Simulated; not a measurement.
Si2H8: several calculations on one system

## 1. Relaxation

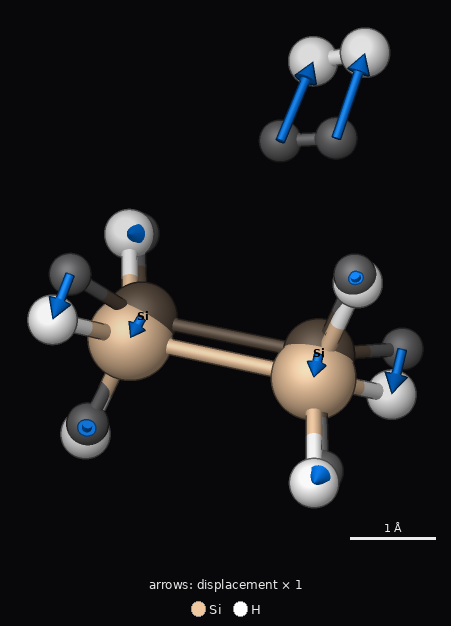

A relaxation of Si$_{2}$H$_{8}$. The starting structure is drawn faded, the final one solid; blue arrows show the displacements, at their true length. The two geometries are superimposed by the best rigid fit.

A ball-and-stick model, seen at a tilt.

The run was meant to prepare an end point of a later path (reaction) calculation, from a guessed geometry; whether the relaxed structure still is that end point isn't judged here.

Method: RKS PBE0/6-31G*. Set-up: no spin polarisation; force threshold 0.03 eV/Å; at most 50 steps.

> Which element moves most?

Hydrogen: up to 1.08 Å, against 0.29 Å for silicon.

> What happened in the run?

After 11 accepted moves (12 points after the start) the energy has fallen by 23.9 kJ/mol. Largest force component: 1.4 eV/Å at the start, 0.0025 eV/Å at the end. The line search rejected the trial step at point 4 of the run, counted from 0. The forces were under the threshold at step 5 (counted from 0), but the run went on from there. The largest moves after the best rigid fit, 1.08 Å, are those of H atoms. By element the largest moves are H 1.08 Å, Si 0.29 Å. Near-neighbour distances that change, for instance: Si–Si 2.256 → 2.339 Å, H–H 0.710 → 0.744 Å. Bond angles that change, for instance: Si–Si–H 113.0° → 110.7°. Among other motions, groups turn about Si–Si by about 25°. Cost: 28 s on 1 thread of Arm Neoverse V1, on a shared host, peak memory 0.11 GiB.

## 2. Relaxation

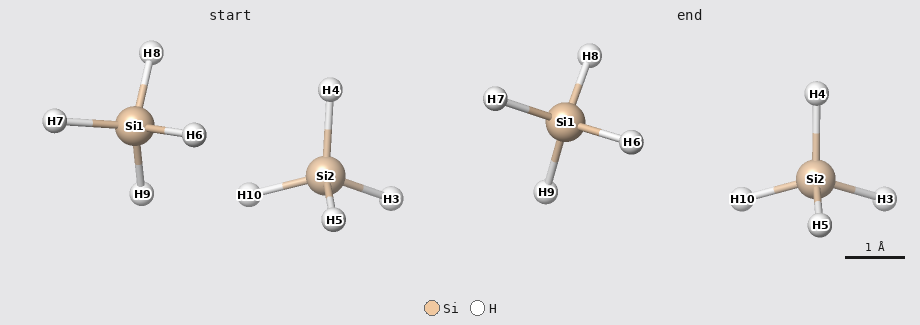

The structure of Si2H8 before (left) and after (right) a relaxation, at one scale.

The picture is a ball-and-stick view, seen from a free direction.

The run was meant to prepare an end point of a later path (reaction) calculation, from a guessed geometry; whether the relaxed structure still is that end point isn't judged here.

Method: RKS PBE0/6-31G*. Settings: no spin polarisation; force threshold 0.03 eV/Å; at most 50 steps.

Q: Describe what moved and what it gained.

A: The energy falls by 23.5 kJ/mol in 8 geometry steps. The largest force component goes from 0.58 to 0.0088 eV/Å. The forces were under the threshold at step 4 (counted from 0), but the run went on from there. H9 moves most after the best rigid fit: 0.96 Å. Largest moves by element: H 0.96 Å, Si 0.52 Å. Among the contacts that change: Si1–Si2 3.432 → 4.452 Å, Si1–H9 1.470 → 1.488 Å. Bond angles that change, for instance: H7–Si1–H9 111.8° → 109.5°. Cost: 18 s on 1 thread of Arm Neoverse V1 (shared host), peak memory 0.1 GiB.

## 3. Path

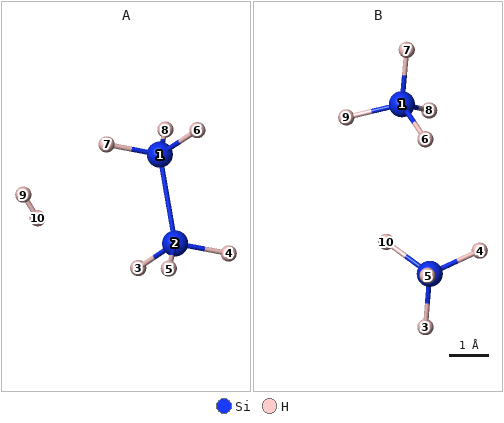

The two relaxed end points of a path for Si$_{2}$H$_{8}$, made up at the start of Si2H6 and H₂. Style: ball-and-stick. Shown at a tilt.

Level of theory: RKS PBE0/6-31G* in the program.

Set-up: 5 movable images; climbing image; force threshold 0.05 eV/Å; iteration limit 60.

Start:
```xyz
10

Si    0.4920   -0.0644    0.1469
Si    0.4296   -0.0439    2.4849
H    -0.9479   -0.3325    2.9769
H     1.3517   -1.0753    3.0407
H     0.8453    1.2888    3.0080
H     1.8765    0.2028   -0.3378
H    -0.4119    0.9808   -0.4121
H     0.0589   -1.3915   -0.3763
H    -3.4805    0.3473    0.5640
H    -3.3465    0.0880    1.2482
```

End:
```xyz
10

Si   -0.4301    0.1613   -0.9829
Si   -0.1967   -0.1615    3.4515
H    -0.6382   -0.5599    4.8153
H     0.8270   -1.1231    2.9607
H     0.3876    1.2060    3.4981
H     0.4820    0.8425   -0.0237
H    -0.0084    0.4781   -2.3747
H    -0.3660   -1.3095   -0.7674
H    -1.8236    0.6362   -0.7654
H    -1.3665   -0.1701    2.5319
```

Predict the minimum-energy path and its barrier.

Forward barrier 3.24 eV, backward barrier 3.39 eV, with image 3 at the top; the reaction energy is −0.15 eV. Breaking: H9–H10 (0.74 → 1.16 at the top → 3.43 Å), Si1–Si2 (2.34 → 2.63 at the top → 4.45 Å). Forming: Si1–H9 (4.02 → 1.70 at the top → 1.49 Å), Si2–H10 (3.98 → 1.87 at the top → 1.49 Å). The band converged in 20 iterations. The largest component of the band force went from 8.7 to 0.048 eV/Å. The climbing image converged on the top of the path. Its vibrational analysis gives one imaginary mode (1719i cm⁻¹), as a transition state must have.

Energies of the converged images:

```
image  path (Å)  E (eV)
    0      0.00   0.000
    1      1.16   0.013
    2      2.31   0.448
    3      3.47   3.243
    4      4.91   0.356
    5      6.35  -0.134
    6      7.79  -0.148
```

The geometry at the top of the path:

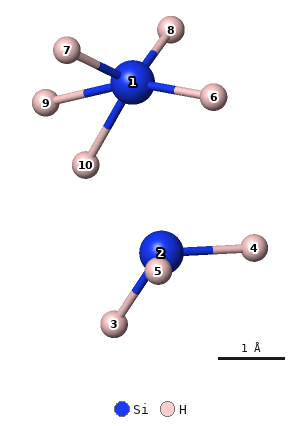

Limits of the set-up: the start holds two separate molecules, 3.0 Å apart at their closest, whose relative position is a soft coordinate and is computed without a dispersion correction.

Cost: 3.5 min on 1 thread of Arm Neoverse V1 (shared host), peak memory 0.11 GiB.
